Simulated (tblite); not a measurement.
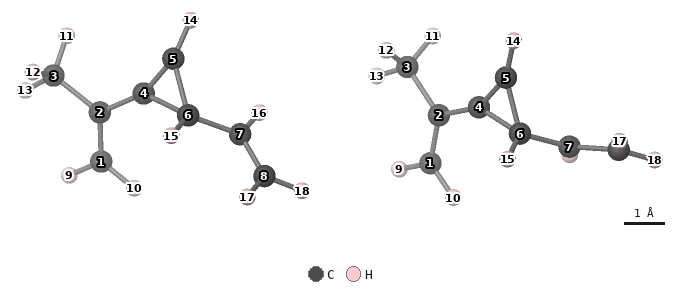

Two geometries of C8H10 (charge +1, multiplicity 2), drawn at one scale. One is the start of a relaxation, the other its converged end. Style: ball-and-stick. Shown at a tilt.

Computed with GFN2-xTB geometry optimisation, gas phase in tblite 0.8.0. 

Question: Which geometry has the lower energy?

Answer: The left one is the relaxed one. The atom that moves furthest after the best rigid fit is H17 (1.63 Å). By element the largest moves are H 1.63 Å, C 0.75 Å. Near-neighbour distances that change, for instance: C4–C6 1.428 → 1.565 Å, C7–C8 1.442 → 1.344 Å, C5–C6 1.453 → 1.505 Å, C1–C2 1.333 → 1.355 Å. Among the angles between lasting bonds that change: C6–C5–H14 147.2° → 138.5°, C4–C6–C7 118.4° → 125.9°, C4–C6–H15 117.0° → 111.6°. Among other motions, torsion angles change about C6–C7 by about 65°, C4–C5 by about 25°, C2–C4 by about 25°. Over 137 geometry steps the energy falls by 19.6 kcal/mol. The run took 1.5 s on 1 thread of Arm Neoverse N1, with other jobs on the host.
